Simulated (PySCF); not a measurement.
## Electronic structure of C3H11NSSi2 (SMILES [SiH3]N[SiH2]SC1CC1) in real space

```xyz
18

Si    3.8874    0.5008   -0.6020
N     2.3696    0.0066    0.0726
Si    0.8517   -0.0870   -0.7207
S    -0.5377   -0.5404    0.8445
C    -2.0027   -0.7663   -0.1721
C    -3.3347   -0.3988    0.3968
C    -2.7313    0.4309   -0.6946
H     4.0255    1.9597   -0.5603
H     3.8746    0.0403   -1.9873
H     4.9193   -0.1419    0.2082
H     2.3507   -0.1133    1.0727
H     0.8230   -1.1756   -1.6958
H     0.4564    1.1722   -1.3508
H    -1.9286   -1.6465   -0.7958
H    -3.3516    0.0151    1.3929
H    -4.1787   -1.0327    0.1686
H    -2.3486    1.4047   -0.4306
H    -3.1532    0.3785   -1.6875
```

Geometry: GFN2-xTB.

Level of theory: PBE0/pcSseg-1, SCF density, gas phase, non-relativistic (PySCF).

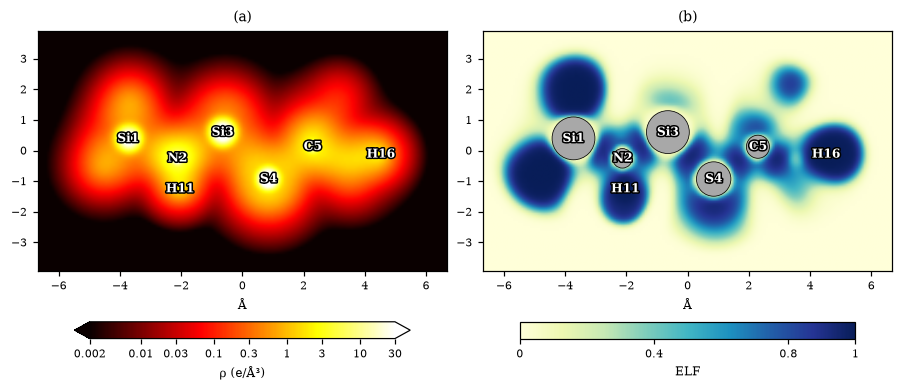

Figure 1. (a) electron density; (b) electron localisation function on the plane of atoms N2, Si3 and S4. Grey discs cover the atomic cores in the ELF map.

### What does the map show?

- The section cuts through Si, N, S, C and H sites.
- Si–N (1.72 Å): ρ at the midpoint is about 1.1 e/Å³; the ELF peaks at about 0.90 between the atoms; a polar covalent bond.
- C–S (1.80 Å): the density is about 1.2 e/Å³ at the midpoint; the ELF peaks at about 0.90 between the atoms, as expected for localised, covalent bonding.
- Si–S (2.14 Å): ρ at the midpoint is about 0.86 e/Å³; the ELF peaks at about 0.95 between the atoms (localised, covalent bonding).
- N–H (1.01 Å): ρ is about 2.8 e/Å³ halfway; the ELF climbs to about 1 towards the hydrogen, as it does in any bond to H: an ordinary covalent bond to hydrogen.
- The ELF also peaks beside S4, away from the bonds: lone-pair regions.

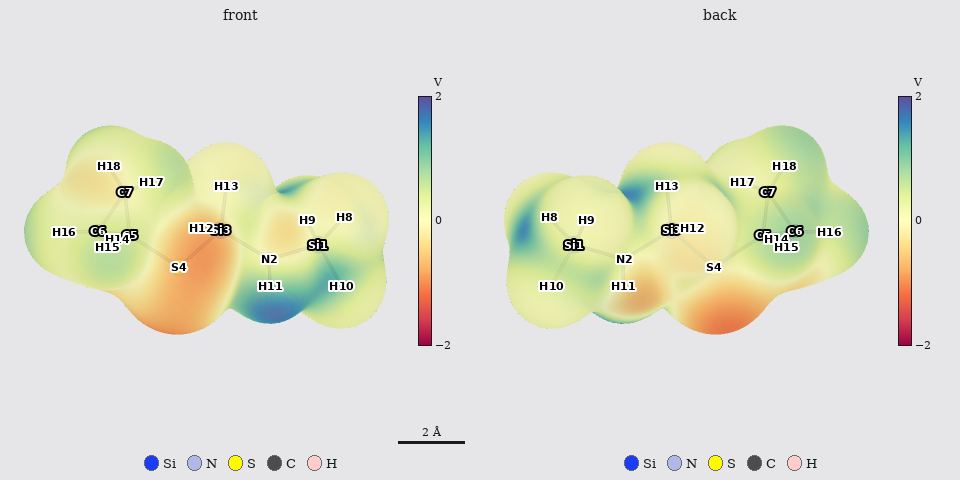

Figure 2. The molecular electrostatic potential painted on the density surface at 0.002 e/bohr³, seen from the front and from behind; red is negative and blue positive.

### Which sites attract a positive test charge, and which a negative one?

A positive charge is drawn to the negative regions and a negative charge to the positive ones. The most negative region (about −1.1 V, or −25 kcal/mol for a unit charge) lies over S4, the most positive (about +1.7 V, or +39 kcal/mol for a unit charge) over H11.

### How polar is the molecule by this calculation?

Its dipole moment is 0.83 D.

The PBE0/pcSseg-1 NMR shielding run behind this (18 atoms in its input) needed 43 s on one thread of Arm Neoverse V1, with a peak memory of 0.86 GiB. The host was shared with other jobs.
